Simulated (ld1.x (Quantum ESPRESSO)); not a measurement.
## Pseudopotential generation, with input and output: Cl

Chlorine (Cl, Z = 17), core [Ne], reference valence 3s2 3p4.75 (an ion of charge +0.25), valence charge 7. Level asked for: RRKJ potential, PBEsol, non-relativistic, made with ld1.x (Quantum ESPRESSO) 7.5.

### The input
```
 &input
   title='Cl', zed=17., rel=0, dft='PBESOL', iswitch=3,
   config='[Ne] 3s2 3p4.75 3d-2',
   nld=3, rlderiv=1.80, eminld=-4.0, emaxld=5.0, deld=0.02
 /
 &inputp
   pseudotype=2, tm=.false., lloc=1,
   nlcc=.false.,
   file_pseudopw='Cl.UPF', file_wfcaegen='ae.wfc', file_wfcncgen='nc.wfc', file_beta='beta', file_chi='chi'
 /
3
3S  1  0   2.00   0.00  1.25  1.25  0.0
3D  3  2  -2.00   0.05  1.65  1.65  0.0
3P  2  1   4.75   0.00  1.55  1.55  0.0
 &test
   configts(1)='3s2 3p4.75'
 /
```

Run as:
```bash
ld1.x < Cl.in > Cl.out
```

### Output
```
     Program LD1 v.7.5
     --------------------------- All-electron run ----------------------------

     Cl

     atomic number is 17.00
     dft =PBESOL   lsd =0 sic =0 latt =0  beta=0.20 tr2=1.0E-14
     Exchange-correlation= PBESOL
                           (   1   4  10   8   0   0   0)
     mesh =1157 r(mesh) = 101.16842 a.u. xmin = -7.00 dx = 0.01250
     1 Ry =  13.60569312 eV

     n l     nl                  e(Ry)          e(Ha)          e(eV)
     1 0     1S 1( 2.00)      -201.3168      -100.6584     -2739.0543
     2 0     2S 1( 2.00)       -18.6280        -9.3140      -253.4466
     2 1     2P 1( 6.00)       -14.2835        -7.1418      -194.3369
     3 0     3S 1( 2.00)        -1.7010        -0.8505       -23.1436
     3 1     3P 1( 4.75)        -0.8177        -0.4089       -11.1257

     final scf error:  9.0E-15 reached in  23 iterations

     Etot =    -918.370986 Ry,    -459.185493 Ha,  -12495.073809 eV

     Ekin =     917.102962 Ry,     458.551481 Ha,   12477.821467 eV
     Encl =   -2183.237177 Ry,   -1091.618589 Ha,  -29704.455051 eV
     Eh   =     402.113163 Ry,     201.056581 Ha,    5471.028294 eV
     Exc  =     -54.349934 Ry,     -27.174967 Ha,    -739.468519 eV

     normalization and overlap integrals

     s(1S/1S) =  1.000000  <r> =   0.0915  <r2> =    0.0113  r(max) =   0.0603
     s(2S/2S) =  1.000000  <r> =   0.4469  <r2> =    0.2373  r(max) =   0.3649
     s(2P/2P) =  1.000000  <r> =   0.4079  <r2> =    0.2073  r(max) =   0.3025
     s(3S/3S) =  1.000000  <r> =   1.5318  <r2> =    2.7269  r(max) =   1.2895
     s(3P/3P) =  1.000000  <r> =   1.8045  <r2> =    3.9003  r(max) =   1.4252

     ------------------------ End of All-electron run ------------------------

     --------------------- Generating NC pseudopotential ---------------------

      Generating local pot.: lloc=1, matching radius rcloc =   1.5500

      Wfc   3S  rcut= 1.242  Estimated cut-off energy=       79.63 Ry
     l=   0 Node at 0.21315976
      This function has    1 nodes for 0 < r <    1.242

 %%%%%%%%%%%%%%%%%%%%%%%%%%%%%%%%%%%%%%%%%%%%%%%%%%%%%%%%%%%%%%%%%%%%%%%%%%%%%%
     Error in routine compute_phi (1):
     phi has nodes before r_c
 %%%%%%%%%%%%%%%%%%%%%%%%%%%%%%%%%%%%%%%%%%%%%%%%%%%%%%%%%%%%%%%%%%%%%%%%%%%%%%

     stopping ...
```

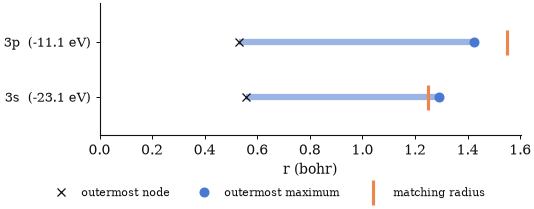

Figure 1. Outer shells of the all-electron reference atom: each bar runs from the outermost node (or the nucleus) to the outermost maximum of u(r); the tick is the radius chosen for the pseudo-wave. Shells without a tick have no pseudo-wave of their own. Levels, nodes and maxima are from ld1.x, non-relativistic.

- Radii against the shells: 3s: 1.25 bohr, between node and maximum; 3p: 1.55 bohr, outside the maximum.

### What the run reported

```
quantity                      value
 outcome        ended with an error
hardware  1 CPU thread, shared host
```

### Diagnosis

The generator stopped with the message “compute_phi: phi has nodes before r_c”. In words: the RRKJ expansion in Bessel functions gave a pseudo-wave with a node inside its radius.

Run time: the run behind this lasted 0.05 s of wall time on one thread (processor not recorded).
